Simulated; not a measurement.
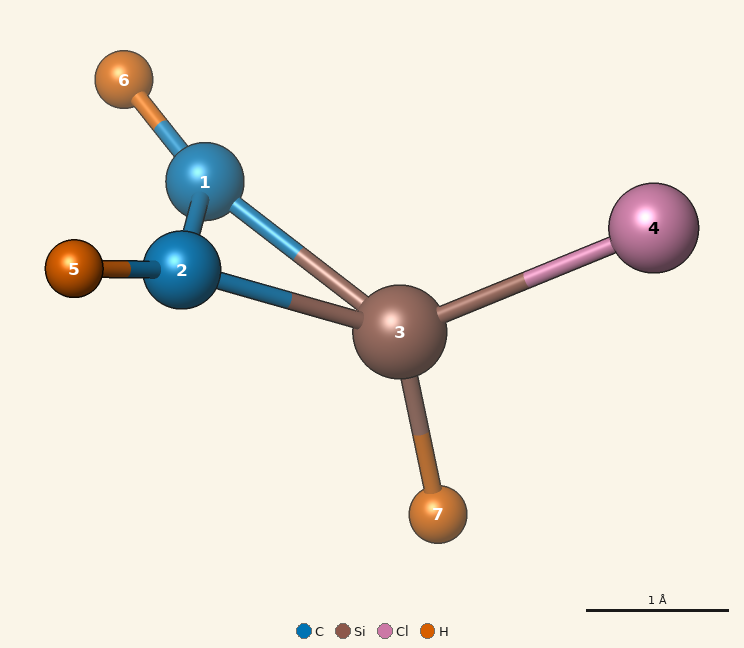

Orthographic view. Atoms fade into the background with distance from the viewer. Computed geometry: PBE0-D4/def2-TZVP optimisation. No frequency run is at hand to confirm it as a minimum.

Give the geometry as a Z-matrix, atoms in numerical order, with these reference atoms: 2 to 1; 3 to 2, 1; 4 to 3, 2, 1; 5 to 2, 1, 3; 6 to 1, 2, 5; 7 to 3, 2, 5.

```
C  
C    1   1.341
Si   2   1.787   1    68.0
Cl   3   2.049   2   122.2   1   104.8
H    2   1.083   1   134.8   3   178.3
H    1   1.083   2   134.8   5     0.0
H    3   1.473   2   124.7   5    76.8
```

Run time: the PBE0-D4/def2-TZVP run behind this (7 atoms in its input) took 37 s of wall time on 2 threads of AMD EPYC 9R45. The host was shared, so the time is rough. The program was a development build.
